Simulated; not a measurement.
# Calculations on CH5FOSi2

### Relaxation

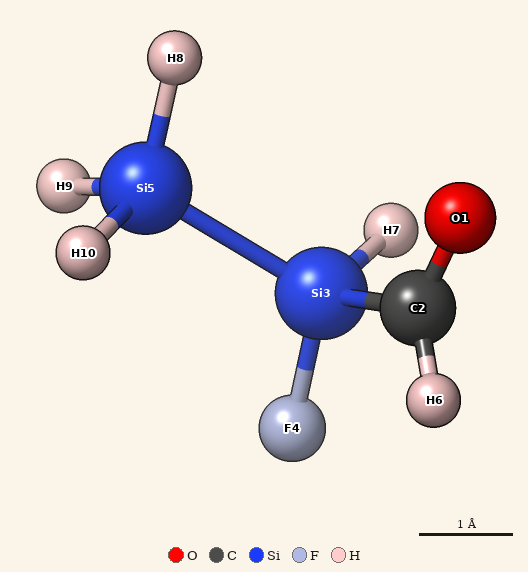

This is the input geometry for a relaxation of CH5FOSi2. Style: ball-and-stick. Shown from a free direction.

The run was meant to prepare an end point of a later path (torsion) calculation, from a guessed geometry; whether the relaxed structure still is that end point isn't judged here.

Theory: RKS CAM-B3LYP/def2-SVP.

Input file:
```yaml
crystal:
  periodic: [false, false, false]
  atoms:
    - { symbol: O, position_ang: [-0.4835, 2.1619, 0.9946] }
    - { symbol: C, position_ang: [-0.3777, 1.0843, 1.4488] }
    - { symbol: Si, position_ang: [0.6777, -0.1353, 0.5409] }
    - { symbol: F, position_ang: [0.9083, -1.4556, 1.4506] }
    - { symbol: Si, position_ang: [-0.3125, -0.6311, -1.4635] }
    - { symbol: H, position_ang: [-0.8401, 0.7624, 2.3855] }
    - { symbol: H, position_ang: [2.1207, 0.3804, 0.3365] }
    - { symbol: H, position_ang: [-0.3383, 0.5735, -2.357] }
    - { symbol: H, position_ang: [0.4296, -1.6765, -2.1307] }
    - { symbol: H, position_ang: [-1.7011, -1.1152, -1.2028] }
basis:
  gaussian: { orbitals: def2-SVP }
hamiltonian:
  xc: cam_b3lyp
relax:
  f_tol: 0.015
  max_steps: 40
```

Command:
```bash
dft run input.yaml --threads 2 --pin off --max-ram 3072MiB --backend cpu --events-out ev --progress --plain --runs-dir out
```

**Where does the relaxation end?**

Over 10 accepted moves (12 points after the start) the energy falls by 0.251 eV. Largest force component: 3.2 eV/Å at the start, 0.012 eV/Å at the end. The line search rejected the trial steps at points 6, 10 of the run, counted from 0. The largest move after the best rigid fit is that of H6, 0.30 Å. By element the largest moves are H 0.30 Å, O 0.16 Å, F 0.13 Å, C 0.07 Å, Si 0.06 Å. Some distances before and after: C2–Si3 1.851 → 1.919 Å, Si3–H7 1.546 → 1.487 Å, Si3–Si5 2.290 → 2.343 Å, Si5–H9 1.445 → 1.488 Å. Among the angles between lasting bonds that change: F4–Si3–H7 102.3° → 108.1°, C2–Si3–H7 112.2° → 107.2°, O1–C2–H6 124.3° → 120.5°.

The structure at the end:

```xyz
10

O    -0.6288    2.1396    0.9237
C    -0.3377    1.1165    1.4956
Si    0.7077   -0.1801    0.5428
F     0.8077   -1.5332    1.4470
Si   -0.3075   -0.6551   -1.5148
H    -0.6706    0.9413    2.5556
H     2.0772    0.3802    0.3980
H    -0.3707    0.5926   -2.3216
H     0.4892   -1.6809   -2.2411
H    -1.6834   -1.1721   -1.2823
```

After the run, drawn alike:

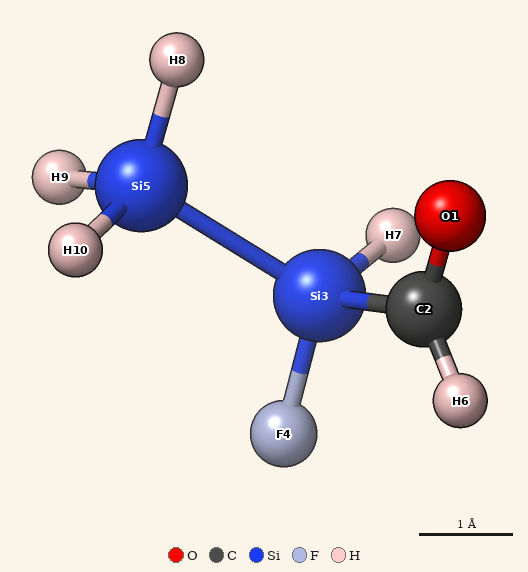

### Relaxation

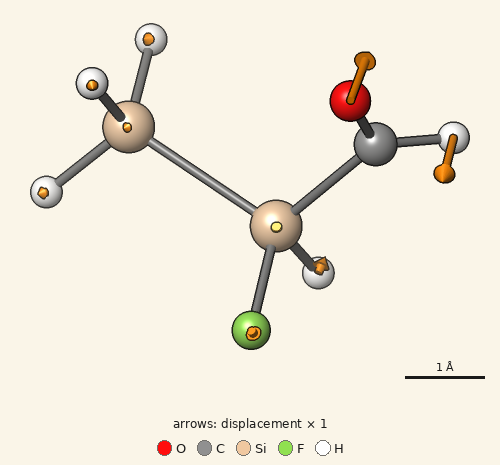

This is a relaxation of CH$_{5}$FOSi$_{2}$. The starting structure is drawn; orange arrows show the displacements, at their true length. The two geometries are superimposed by the best rigid fit.

The picture is a ball-and-stick view, seen at a tilt.

The run was meant to prepare an end point of a later path (torsion) calculation, from a guessed geometry; whether the relaxed structure still is that end point isn't judged here.

Method: RKS CAM-B3LYP/def2-SVP. Settings: no spin polarisation; force threshold 0.015 eV/Å; at most 40 steps.

Q: What did the optimiser do to the structure, and how much energy did it gain?

A: The largest move after the best rigid fit is that of the O atom, 1.23 Å. Largest moves by element: O 1.23 Å, H 1.21 Å, F 0.23 Å, Si 0.12 Å, C 0.02 Å. Among the contacts that change: C–Si 1.851 → 1.921 Å, H–Si 1.546 → 1.489 Å, Si–Si 2.290 → 2.341 Å, H–Si 1.445 → 1.489 Å. Bond angles that change, for instance: F–Si–H 102.3° → 107.3°, C–Si–H 112.2° → 107.8°, O–C–H 124.3° → 120.1°. Among other motions, groups turn about C–Si by about 80°. The energy falls by 33.0 kJ/mol in 24 accepted moves (30 points after the start). Largest force component: 3.3 eV/Å at the start, 0.01 eV/Å at the end. The line search rejected the trial steps at points 8, 12, 17, 19, 23, 26 of the run, counted from 0. The run took 81 s on 2 threads of Intel(R) Xeon(R) Platinum 8488C (Sapphire Rapids), with other jobs on the host, peak memory 0.28 GiB.

### Path

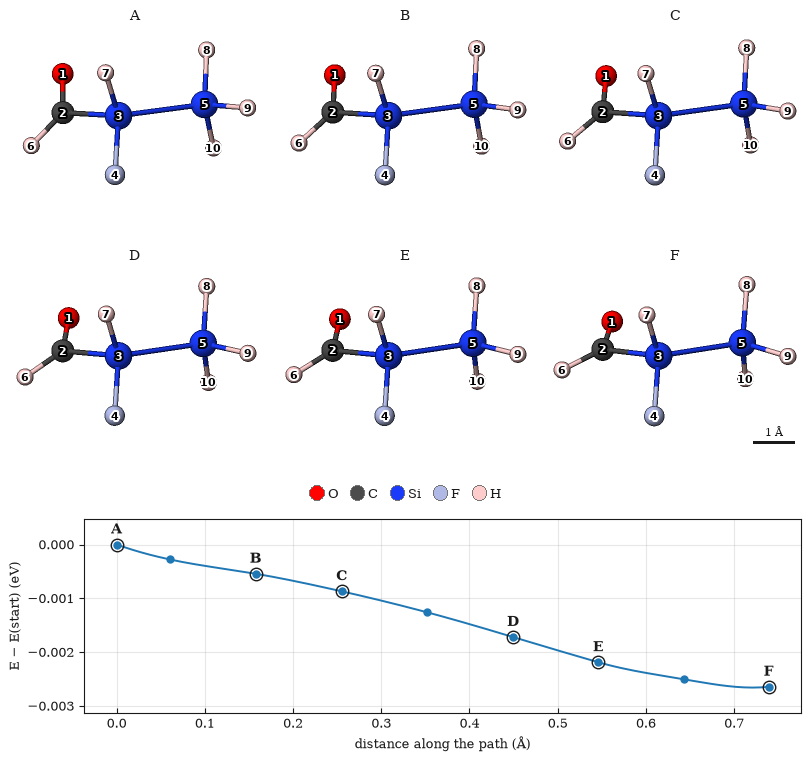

NEB run on CH5FOSi2. Images are numbered from 0 (start) to 8 (end). Frames A to F are images 0, 2, 3, 5, 6, 8. The picture is a ball-and-stick view, seen from a free direction.

Theory: RKS CAM-B3LYP/def2-SVP. Run with 7 movable images; climbing image; force threshold 0.05 eV/Å; iteration limit 60; starting path by image-dependent pair potential.

**Describe the mechanism and the energy profile.**

No barrier shows: the energy is highest at the start, and the end lies 0.003 eV below the start. The motion is a rotation about the C2–Si3 bond by about 25°. No bond forms or breaks between the ends. The band converged in 5 iterations. The largest component of the band force went from 0.48 to 0.042 eV/Å.

Cost: 97 s on 2 threads of Intel(R) Xeon(R) Platinum 8488C (Sapphire Rapids) (shared host), peak memory 0.28 GiB.
